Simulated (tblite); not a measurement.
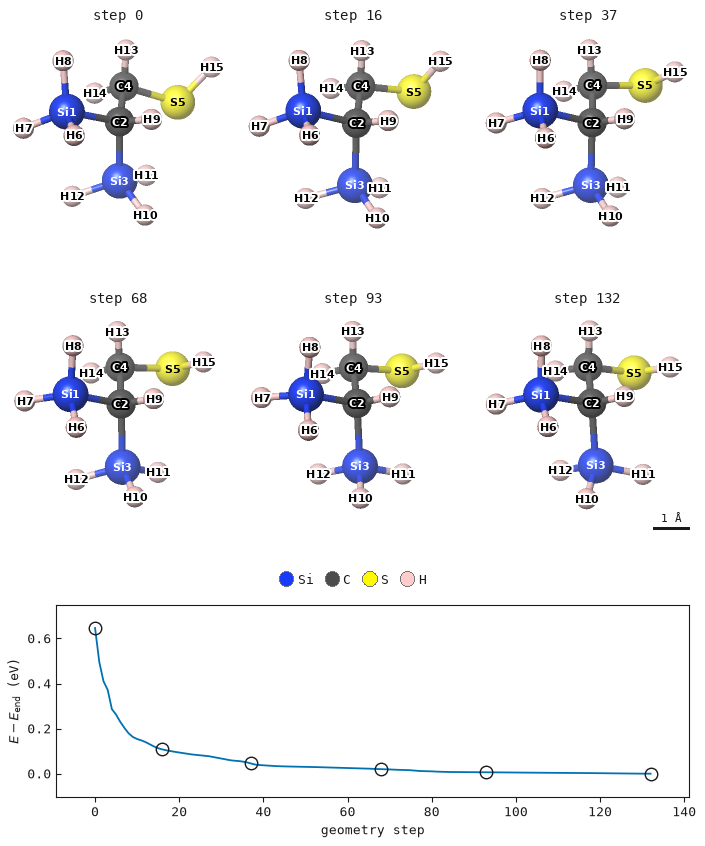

Frames of a relaxation of C₂H₁₀SSi₂, marked on the history of the run. The picture is a ball-and-stick view, seen from a free direction.

The calculation used GFN2-xTB geometry optimisation, gas phase (tblite). 

Describe the path.

H11 moves most after the best rigid fit: 1.15 Å. Largest moves by element: H 1.15 Å, S 0.68 Å, C 0.20 Å, Si 0.18 Å. Among the contacts that change: Si3–S5 3.032 → 3.297 Å, S5–H15 1.409 → 1.333 Å, C2–Si3 1.855 → 1.914 Å, Si1–C2 1.865 → 1.908 Å. Bond angles that change, for instance: C4–S5–H15 107.4° → 95.9°, C2–C4–S5 105.8° → 113.3°, H13–C4–H14 114.3° → 108.5°. Among other motions, groups turn about C4–S5 by about 50°, C2–Si3 by about 45°. After 132 geometry steps the energy has fallen by 0.646 eV. From step 0 to 16: S and H atoms move most (0.36 Å), energy −0.539 eV. From step 16 to 37: H15 moves most (0.38 Å), energy −0.062 eV. From step 37 to 68: H11 moves most (0.36 Å), energy −0.025 eV. From step 68 to 93: H11 moves most (0.39 Å), energy −0.014 eV. From step 93 to 132: H12 moves most (0.33 Å), energy −0.006 eV.

| step | E − E(0), eV |
| --- | --- |
| 0 | 0.0000 |
| 1 | -0.1500 |
| 2 | -0.2358 |
| 3 | -0.2744 |
| 4 | -0.3598 |
| 5 | -0.3843 |
| 6 | -0.4166 |
| 7 | -0.4438 |
| 8 | -0.4677 |
| 9 | -0.4836 |
| 10 | -0.4924 |
| 16 | -0.5386 |
| 23 | -0.5609 |
| 29 | -0.5755 |
| 36 | -0.5958 |
| 42 | -0.6114 |
| 49 | -0.6155 |
| 55 | -0.6182 |
| 61 | -0.6218 |
| 68 | -0.6260 |
| 74 | -0.6300 |
| 81 | -0.6370 |
| 87 | -0.6391 |
| 93 | -0.6402 |
| 100 | -0.6417 |
| 106 | -0.6423 |
| 113 | -0.6430 |
| 119 | -0.6439 |
| 126 | -0.6457 |
| 132 | -0.6462 |

The GFN2-xTB geometry optimisation behind this (15 atoms in its input) took 1.6 s on one thread of Arm Neoverse N1, with a peak memory of 0.18 GiB. The host was shared with other jobs, which can slow a run.
